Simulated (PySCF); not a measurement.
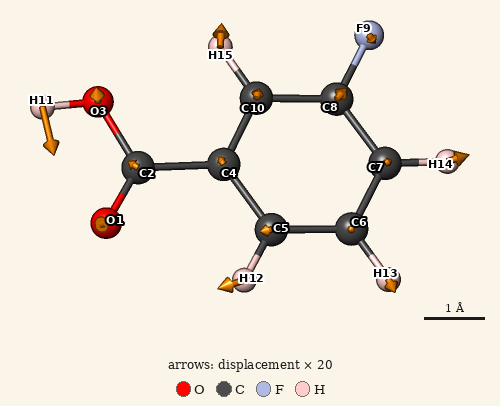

A relaxation of C$_{7}$H$_{5}$FO$_{2}$. The starting structure is drawn; orange arrows show the displacements, magnified 20 times. The two geometries are superimposed by the best rigid fit.

The picture is a ball-and-stick view, seen at a tilt.

The start comes from GFN2-xTB.

Method: PBE0-D3(BJ)/def2-SVP geometry optimisation, gas phase in PySCF. 

Question: Which element moves most?

Answer: Hydrogen: up to 0.048 Å, against 0.020 Å for oxygen.

Question: What happened in the run?

Answer: The atom that moves furthest after the best rigid fit is H11 (0.048 Å). Largest moves by element: H 0.048 Å, O 0.020 Å, C 0.016 Å, F 0.010 Å. Among the contacts that change: C8–F9 1.347 → 1.331 Å, C10–H15 1.078 → 1.090 Å, C5–C6 1.382 → 1.391 Å, C6–C7 1.385 → 1.394 Å. Bond angles that change, for instance: C2–O3–H11 109.9° → 106.3°. The energy falls by 0.81 kcal/mol in 8 geometry steps. The largest force component goes from 0.81 to 0.021 eV/Å. The forces were under the threshold at step 6, but the run went on from there. The run took about 120 core-seconds on a shared host.
